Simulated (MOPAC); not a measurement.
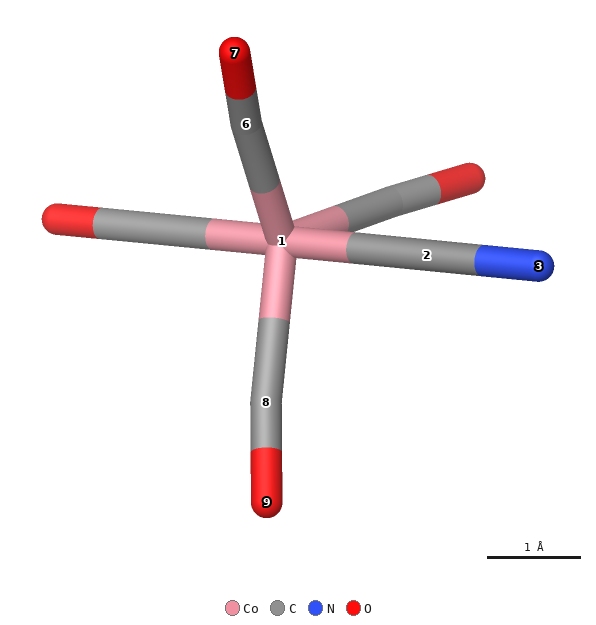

Fig. 1: The input geometry (stick view, seen at a tilt; atoms are numbered from 1 in the order of the input). Sticks mark near contacts. Bond lengths as drawn: C–Co 1.77 to 1.87 Å, C–N 1.43 Å and C–O 1.14 Å.

Single-point calculation, with input and output: C₅CoNO₄

System: C₅CoNO₄ (Co(CN)(CO)4).
Method: PM6, closed shell, COSMO solvent dmf (MOPAC 23.2.5).

A bond length was changed on purpose from its optimised value.

**Input (run.py)**
```python
from ase.calculators.mopac import MOPAC
from ase import Atoms

molecule = Atoms(
    ['Co', 'C', 'N', 'C', 'O', 'C', 'O', 'C', 'O', 'C', 'O'],
    positions=[
        [0.002376, 0.007609, -0.515056],
        [-0.000284, -0.006091, 1.350944],
        [-0.005620, -0.019650, 2.780870],
        [0.000946, 0.019119, -2.281256],
        [-0.003804, 0.023359, -3.417426],
        [1.797106, 0.012089, -0.275356],
        [2.898346, 0.010239, 0.003114],
        [-0.906634, 1.551959, -0.260776],
        [-1.468344, 2.495369, 0.030664],
        [-0.882404, -1.554411, -0.279866],
        [-1.421024, -2.512501, 0.006984],
    ],
)
pm = MOPAC(label="job", method="PM6", task="1SCF GRADIENTS DISP EPS=37.2 PRECISE AUX(PRECISION=6) THREADS=1")
molecule.calc = pm
epot = molecule.get_potential_energy()
print("E =", round(epot, 6), "eV")
print("forces (eV/A):")
for sym, f in zip(molecule.get_chemical_symbols(), molecule.get_forces()):
    print(f"{sym:2s} {f[0]:10.5f} {f[1]:10.5f} {f[2]:10.5f}")
print("heat of formation (kcal/mol): %.4f" % (pm.get_final_heat_of_formation() / 0.0433641153))
```

Run on 1 thread of Arm Neoverse N1, 98 GiB of memory available, shared host.

Launch command:
```bash
export ASE_MOPAC_COMMAND="mopac PREFIX.mop > /dev/null 2>&1"
python run.py
```

**What the program printed**
```
E = -0.503214 eV
forces (eV/A):
Co    0.00100    0.00452    2.10537
C    -0.05271   -0.14356   15.27002
N     0.06351    0.15410  -16.37264
C    -0.00478   -0.00650    1.09028
O     0.00130    0.00527   -1.10431
C    -0.33666    0.00087   -0.68537
O     1.29600   -0.00054    0.35729
C     0.16637   -0.28308   -0.69638
O    -0.65786    1.11392    0.36925
C     0.16763    0.28949   -0.69353
O    -0.64379   -1.13448    0.36002
heat of formation (kcal/mol): -11.6044
```

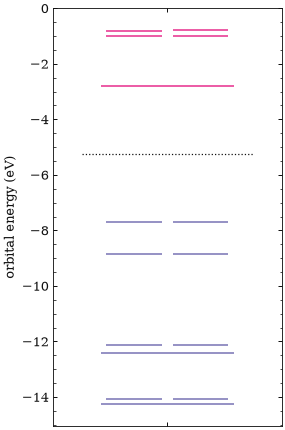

Fig. 2: Orbital energies near the frontier; the dotted line parts filled from empty levels, and levels within 0.02 eV of each other stand side by side. Highest filled −7.70 eV, lowest empty −2.81 eV, 4.89 eV apart.

**Key numbers**

- outcome: converged
- total energy: −78.068496 hartree
- dispersion energy: 0.000000 hartree
- heat of formation: −11.60 kcal/mol
- basis functions: 49
- largest force: 16.373 eV/Å
- HOMO: −7.70 eV
- LUMO: −2.81 eV
- dipole moment: 10.88 D
- peak memory: 0.074 GiB

**Notes**

MOPAC's energies along a path are heats of formation.

Run time: the MOPAC run behind this (11 atoms in its input) took 0.28 s (wall time) on one thread of Arm Neoverse N1. The machine was shared with other jobs, which can slow a run.
